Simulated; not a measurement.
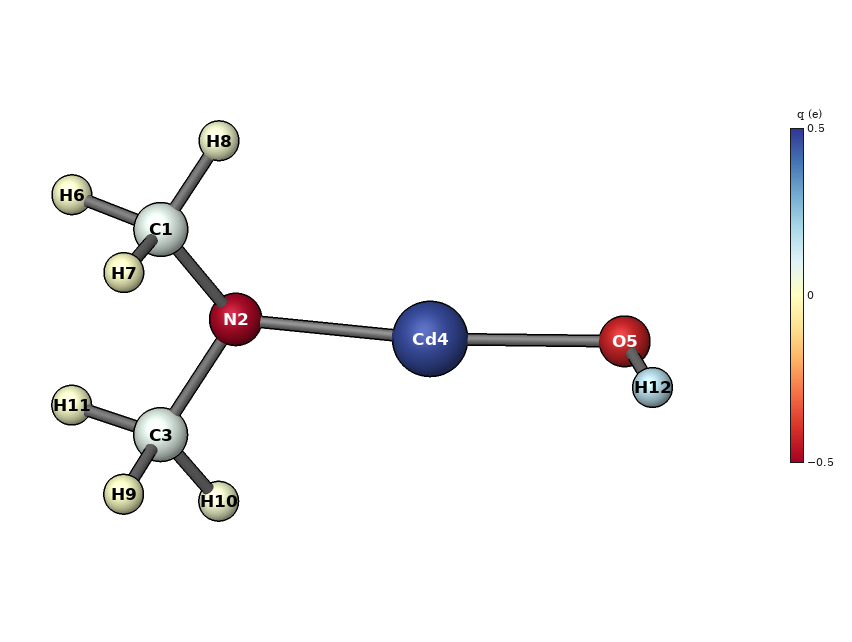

Atoms are coloured by their Mulliken charges. The computed structure is the end point of a PBE-D4/def2-SVP optimisation. No frequency run is at hand to confirm it as a minimum. Properties computed with RKS PBE-D4/def2-SVP, core potentials on Cd.

Q: Which atom carries the highest charge (most positive or least negative)?

A: Cd4 (0.46 e).

Q: And the lowest?

A: N2 (−0.48 e).

List the Mulliken charges.

```csv
atom,value (e)
C1,0.08
N2,−0.48
C3,0.08
Cd4,0.46
O5,−0.43
H6,0.02
H7,0.01
H8,0.03
H9,0.01
H10,0.03
H11,0.02
H12,0.17
```

Mulliken values depend strongly on the basis set and can even reverse the polarity of a bond.

Run time: a run of the calculation behind this (12 atoms in its input) took 24 s of wall time on 4 threads of Arm Neoverse V2. The host was shared with other jobs. The program was a development build.
